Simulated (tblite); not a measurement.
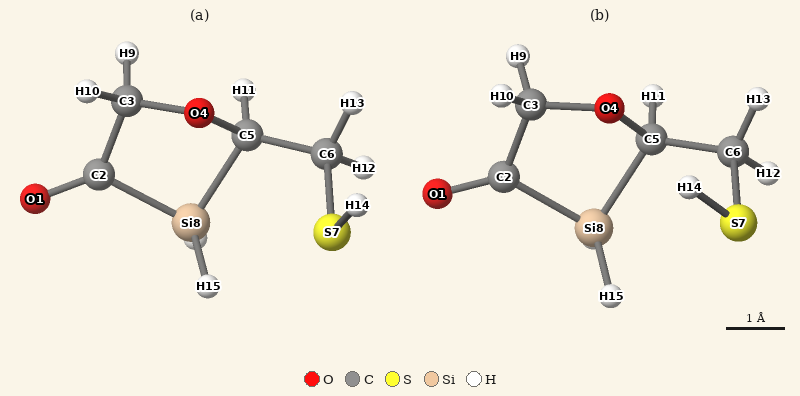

The structure of C4H8O2SSi before (left) and after (right) a relaxation, at one scale.

A ball-and-stick model, seen at a tilt.

These are results of GFN2-xTB geometry optimisation, gas phase in tblite 0.8.0, not measurements. 

**Summarise the run.**

An H atom moves most after the best rigid fit: 1.27 Å. Largest moves by element: H 1.27 Å, S 0.23 Å, C 0.21 Å, O 0.20 Å, Si 0.13 Å. Some distances before and after: S–Si 3.256 → 3.430 Å, H–S 1.404 → 1.329 Å, C–Si 1.880 → 1.929 Å, C–H 1.128 → 1.092 Å. Bond angles that change, for instance: C–S–H 109.6° → 94.6°, C–C–H 103.5° → 111.7°, O–C–Si 96.7° → 104.1°. Among other motions, torsion angles change about C–S by about 60°. After 93 geometry steps the energy has fallen by 0.696 eV.

The GFN2-xTB geometry optimisation behind this (16 atoms in its input) needed 0.63 s (wall time) on one thread of Arm Neoverse V2, with a peak memory of 0.18 GiB. The host was shared with other jobs, which can slow a run.
